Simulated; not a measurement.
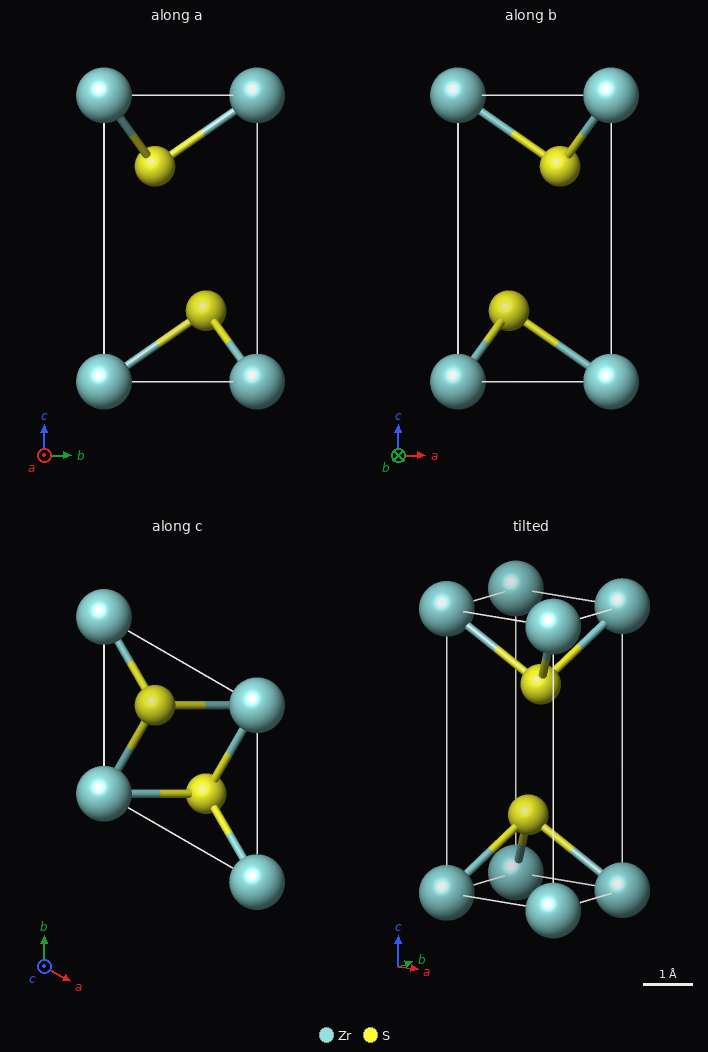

The crystal in a ball-and-stick representation, seen along the a axis, along the b axis, along the c axis and slightly off an axis. The conventional unit cell is outlined; an atom on or near a face, edge or corner is repeated at each equivalent position.

Lattice parameters: a = 3.638 Å, b = 3.638 Å, c = 5.889 Å, α = 90.00°, β = 90.00°, γ = 120.00°. Put a along x and b in the xy plane.

Express the structure as a POSCAR file, with free fractional coordinates to two decimals.

```
Zr S
1.0
     3.638    0.000    0.000
    -1.819    3.150    0.000
     0.000    0.000    5.889
Zr S
1 2
Direct
  0.00 0.00 0.00
  0.3333 0.6667 0.25
  0.6667 0.3333 0.75
```

Provenance: a structure type filled with these elements by a generator (whether the compound takes this form wasn't checked). The cell was then strained or its atoms displaced on purpose. It was run through an electronic-structure code as a DFT input.

Timing: the PBE single point behind this (3 atoms in its input) took 3.6 s of wall time on 2 threads (processor not recorded). The program was a development build.
